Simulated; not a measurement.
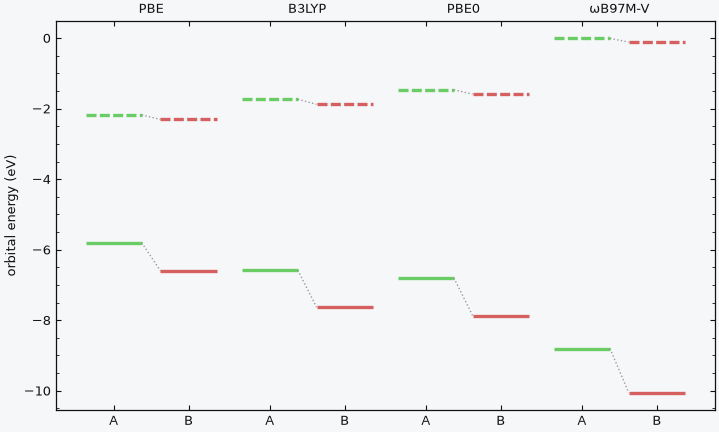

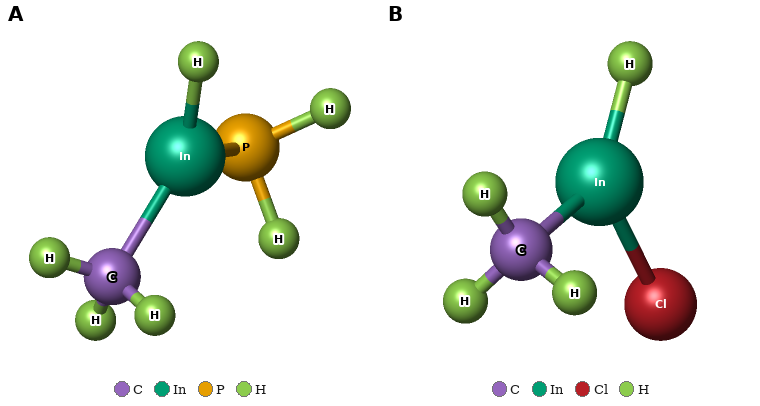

One change: A, CH₆InP (SMILES [CH3][InH][PH2]), becomes B, CH₄ClIn (SMILES [CH3][InH][Cl]). PH₂ on In is replaced by Cl. HOMO (solid) and LUMO (dashed) computed in def2-TZVPP at PBE0-D4/def2-TZVP geometries, both minima by their frequencies, gas phase.

### What does the change do to HOMO and LUMO?

PBE: the HOMO falls by 0.80 eV, the LUMO falls by 0.13 eV, and the separation goes from 3.62 to 4.30 eV. B3LYP: the HOMO falls by 1.05 eV, the LUMO falls by 0.14 eV, and the separation goes from 4.85 to 5.75 eV. PBE0: the HOMO falls by 1.07 eV, the LUMO falls by 0.12 eV, and the separation goes from 5.34 to 6.28 eV. ωB97M-V: the HOMO falls by 1.25 eV, the LUMO falls by 0.11 eV, and the separation goes from 8.80 to 9.94 eV.

### Do the functionals agree on the effect?

They agree on the direction for both levels; the HOMO shift lies between −1.25 and −0.80 eV and the LUMO shift between −0.14 and −0.11 eV, while the separations themselves differ by up to 5.6 eV between functionals.

Note: core potentials past krypton; spin-orbit coupling is left out, and with In it can shift these values.
